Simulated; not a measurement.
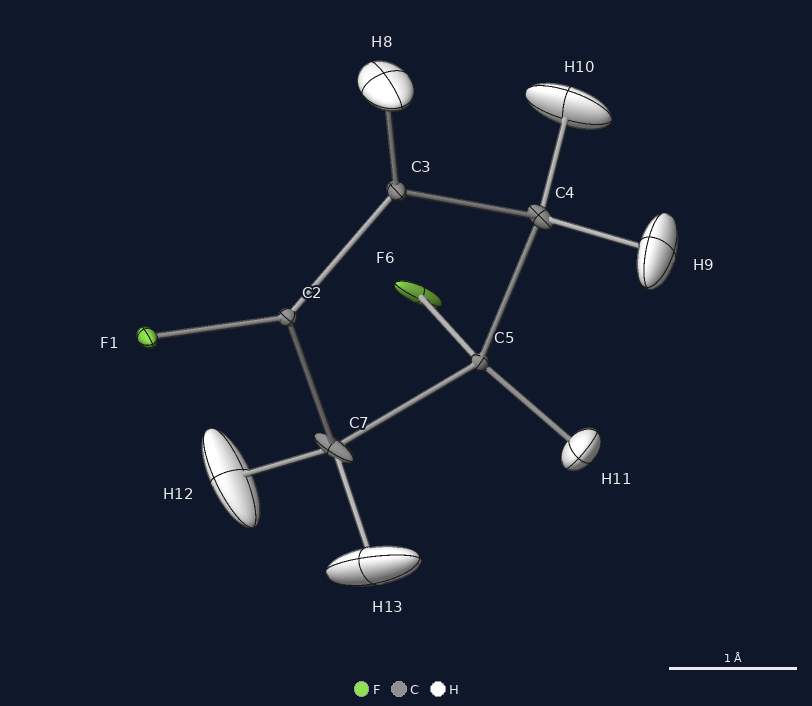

Displacement ellipsoids at the 50 % level, from the internal vibrations of the free molecule (harmonic, no overall translation or rotation; no half-axis is drawn under 0.075 Å). Vibrations computed with RKS PBE0-D4/def2-TZVP. Temperature: 400 K.

Give the displacement parameters, one line for each set of equivalent atoms.

```csv
atom,U_eq (Å²),rms amplitudes (Å)
F1,0.0047,"0.034, 0.040, 0.107"
C2,0.0024,"0.037, 0.048, 0.059"
C3,0.0035,"0.039, 0.044, 0.084"
C4,0.0034,"0.039, 0.042, 0.083"
C5,0.0016,"0.037, 0.039, 0.045"
F6,0.0092,"0.033, 0.045, 0.157"
C7,0.0070,"0.039, 0.043, 0.132"
H8,0.0230,"0.082, 0.131, 0.212"
H9,0.0248,"0.091, 0.127, 0.224"
H10,0.0271,"0.082, 0.134, 0.238"
H11,0.0169,"0.081, 0.125, 0.169"
H12,0.0370,"0.090, 0.136, 0.291"
H13,0.0357,"0.095, 0.132, 0.284"
```

Cost: the PBE0-D4/def2-TZVP vibrational analysis behind this (13 atoms in its input) took 4 min on 4 threads of Arm Neoverse V2. The host was shared, so the time is rough. The program was a development build.
